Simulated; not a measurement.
```
CELL_PARAMETERS angstrom
3.44963 0.00000 0.00000
0.00000 3.44963 0.00000
0.00000 0.00000 4.87805
ATOMIC_POSITIONS crystal
Lu 0.00000 0.00000 0.00000
Gd 0.50000 0.50000 0.50000
N 0.00000 0.00000 0.50000
N 0.50000 0.50000 0.00000
```

Space group P4/mmm; a structure generated by program, which may or may not match a known phase; spin-polarised.

Theory: DFT r2SCAN, scalar-relativistic, plane waves, PAW.

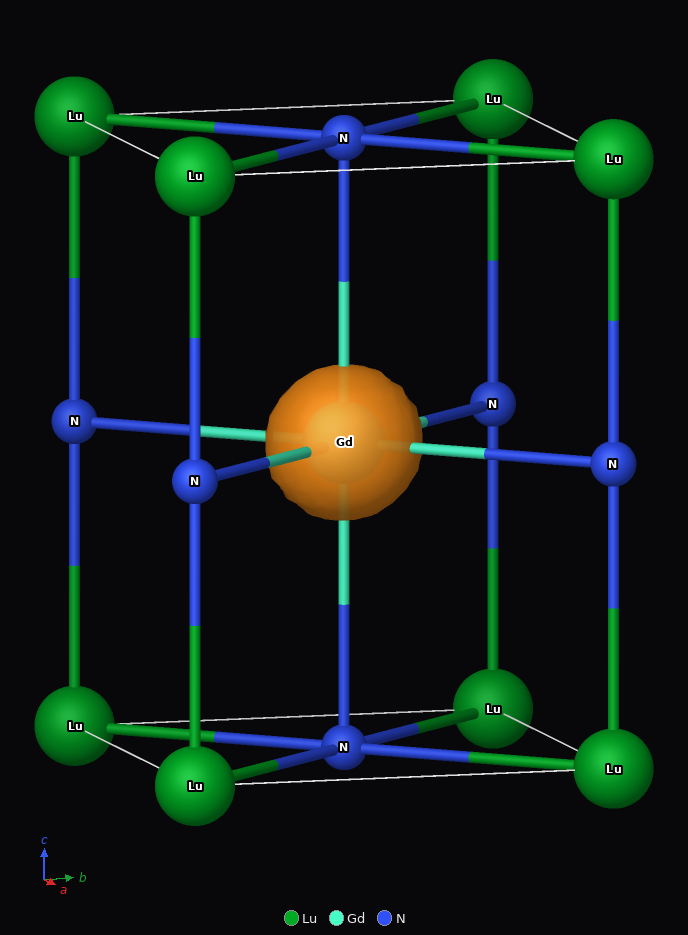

GdLuN2. Isosurfaces of the magnetisation density (up minus down) at +2 (orange) and −2 e/Å³ (purple), seen slightly off an axis. Sticks mark near contacts.

In a PAW calculation such maps are meaningful between the atoms, not at the nuclei.

### Describe the spin distribution.

The largest spin moments sit on Gd: +6.9 μB in one cell of 4 atoms, with smaller moments on other sites: N (up to −0.09 μB): parallel main moments, as the calculation's own cell holds one site of this kind. The cell of the calculation (4 atoms) carries 7.0 μB of net spin moment. Only one sign reaches the isovalue.

The r2SCAN single point behind this (4 atoms in its input) took 41 s (wall time) on 4 threads of Intel Xeon 6975P-C (Granite Rapids), with a peak memory of 1.2 GiB. Command: `dft run input.yaml --threads 4 --pin off --max-ram 8192MiB --backend cpu --events-out ev --progress --plain --runs-dir out`. The host was shared, and the program was a development build.
